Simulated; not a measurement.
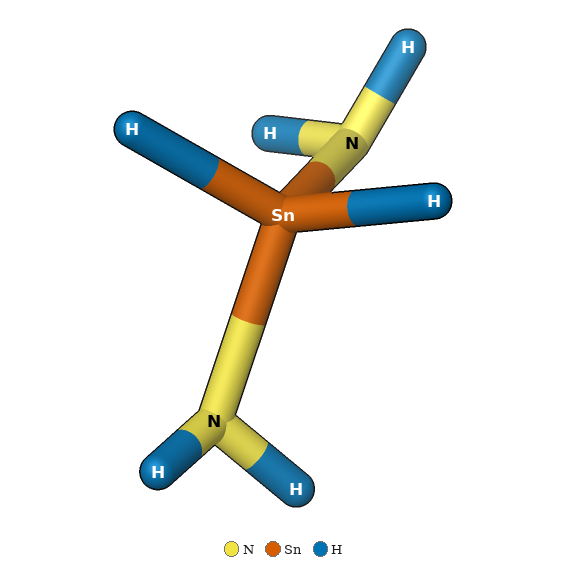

Starting geometry of the run.

Input:

```yaml
crystal:
  periodic: [false, false, false]
  atoms:
    - {symbol: N, position_ang: [-1.100394, 0.202315, -1.246275]}
    - {symbol: Sn, position_ang: [0.588492, 0.295381, -0.139623]}
    - {symbol: N, position_ang: [0.055788, -0.764473, 1.497206]}
    - {symbol: H, position_ang: [-0.999704, 0.533702, -2.196463]}
    - {symbol: H, position_ang: [-1.887267, 0.681017, -0.827786]}
    - {symbol: H, position_ang: [1.034659, 1.840937, 0.452850]}
    - {symbol: H, position_ang: [1.810662, -0.384833, -1.130955]}
    - {symbol: H, position_ang: [-0.123262, -1.741833, 1.306853]}
    - {symbol: H, position_ang: [0.709528, -0.708512, 2.266894]}
basis:
  gaussian: {orbitals: def2-SVP}
hamiltonian: {xc: {name: BLYP}, dispersion: d3bj}
md: {timestep: 1 fs, n_steps: 50, ensemble: nvt_langevin, temperature: 500, initial_velocities: maxwell_boltzmann, friction: 0.01, seed: 679}
```

Command:

```sh
dft run in.yaml --threads 4 --pin off --events-out ev --progress --plain --max-ram 10444MiB
```

Output (its end):

```
mean field -8903.03245277 eV, -327.1804079471 hartree, gradient 8.3e-6 eV, S^2 0.000000; 1 other end points of the search recorded, 0 dependent functions left out
the calculation of the forces begins
reference -8903.03280244 eV, -327.1804207974 hartree; 21, 21 occupied and 63, 63 virtual orbitals, 983 factors
md step    50: t =    50.00 fs  T =   391.3 K  F+E_penalty+E_count = -8903.35735774 eV  E_kin = 0.455214 eV  (29 SCF iters, 3 dispersion substeps)
Total energy: -8903.35770742 eV, -327.1923608351 hartree
Atom 0 at    -1.381985     0.474089    -1.069535 Å, force     0.207199     0.283422     1.489492 eV/Å
Atom 1 at     0.531884     0.363636    -0.221954 Å, force    -0.981482     0.211116     1.379036 eV/Å
Atom 2 at     0.358241    -0.947529     1.463963 Å, force     1.622617     0.732635    -0.161360 eV/Å
Atom 3 at    -1.408856     0.073612    -1.968988 Å, force     0.053106    -1.228710    -1.863782 eV/Å
Atom 4 at    -1.836533     1.374155    -1.219436 Å, force     0.153386     0.647409     0.396301 eV/Å
Atom 5 at     0.912736     1.993997     0.361575 Å, force    -0.020517    -0.471182    -0.138293 eV/Å
Atom 6 at     1.708452    -0.467635    -1.071564 Å, force     0.681399    -0.172936    -0.829130 eV/Å
Atom 7 at    -0.474647    -1.481213     1.469172 Å, force    -2.212193    -0.449945    -0.064783 eV/Å
Atom 8 at     1.024916    -1.738519     1.406174 Å, force     0.496484     0.448191    -0.207482 eV/Å
Dipole moment:     0.023761    -0.016814    -0.477088 e Å
```

The calculation finished and met its thresholds.

Cost: the run behind this (9 atoms in its input) took 13 s of wall time on 4 threads of AMD EPYC 9R45. The host was shared, and the program was a development build.
